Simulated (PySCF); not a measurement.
Single-point calculation of RaH₈O₄ (charge +2)

The run: single-point calculation of RaH₈O₄, charge +2. Method and program: RKS PBE0, Ra CRENBL with ECP78, O def2-SVP, H def2-SVP; non-relativistic Hamiltonian with a scalar-relativistic core potential; density fitting (PySCF 2.14.0).

It belongs to a series of runs on one base structure; here: singlet excitations, Tamm-Dancoff PBE0.

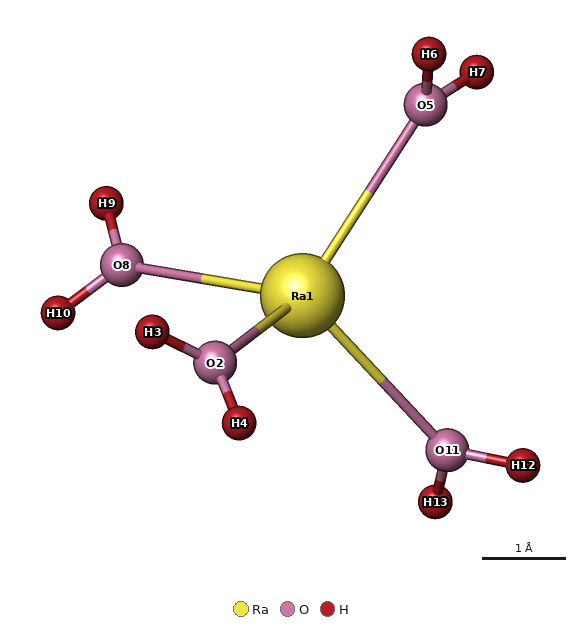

**Figure 1.** The input geometry (ball-and-stick view, seen at a tilt; atoms are numbered from 1 in the order of the input). Sticks mark near contacts. Bond lengths as drawn: H–O 0.97 Å and O–Ra 2.75 Å.

### Input file
```python
mol = gto.M(atom='''
Ra    -0.00002    -0.00000    -0.00000
O      1.67549     1.57278     1.51650
H      2.46740     1.30669     2.00876
H      1.62303     2.52758     1.67757
O     -1.67568    -1.51640     1.57272
H     -1.62180    -1.67854     2.52792
H     -2.46843    -2.00803     1.30642
O      1.67549    -1.57278    -1.51650
H      1.62303    -2.52758    -1.67757
H      2.46740    -1.30669    -2.00876
O     -1.67568     1.51640    -1.57272
H     -2.46843     2.00803    -1.30642
H     -1.62180     1.67854    -2.52792''',
    basis={'Ra': 'CRENBL', 'O': 'def2-SVP', 'H': 'def2-SVP'},
    ecp={'Ra': 'CRENBL'},
    charge=2, spin=0)
mf = dft.RKS(mol, xc='PBE0')
mf.grids.atom_grid = (50, 194)  # f atoms: at least (60, 302), unpruned
mf = mf.density_fit()  # Ra AutoAux, O def2-universal-JKFIT, H def2-universal-JKFIT
mf.conv_tol = 1e-08; mf.max_cycle = 55
mf.kernel(dm0)
```

The script is an equivalent of the set-up of the self-consistent field. The run itself was carried out by a driver, which started from the orbitals of the step before it where there was one and computed the further properties.

Run as:
```bash
OMP_NUM_THREADS=4 python <driver script>
```

### Log
```
init E= -328.865785501055
  HOMO = -0.642619402799385  LUMO = -0.300390016381563  gap/eV = 9.31254
cycle= 1 E= -328.865786056247  delta_E= -5.55e-07  |g|= 0.000255  |ddm|= 0.00192
  HOMO = -0.642655306181288  LUMO = -0.300392590803618  gap/eV = 9.31344
cycle= 2 E= -328.865786055857  delta_E= 3.9e-10  |g|= 0.000271  |ddm|= 0.000579
  HOMO = -0.642625074448477  LUMO = -0.300387228439185  gap/eV = 9.31277
cycle= 3 E= -328.865786068555  delta_E= -1.27e-08  |g|= 4.25e-05  |ddm|= 0.000284
  HOMO = -0.642628951044564  LUMO = -0.300387273667425  gap/eV = 9.31287
cycle= 4 E= -328.865786068883  delta_E= -3.28e-10  |g|= 4.43e-06  |ddm|= 5.6e-05
  HOMO = -0.642628344780283  LUMO = -0.300387321201029  gap/eV = 9.31285
Extra cycle  E= -328.865786068887  delta_E= -3.41e-12  |g|= 3.33e-06  |ddm|= 8.51e-06
converged SCF energy = -328.865786068887
```

### Summary

```csv
quantity,value
outcome,converged
total energy,−328.865786 hartree
HOMO,−17.49 eV
LUMO,−8.17 eV
hardware,"4 threads of Arm Neoverse V1, 24 GiB of memory available, shared host"
wall time,41 s (CPU time 2.7 min)
peak memory,4.5 GiB
```
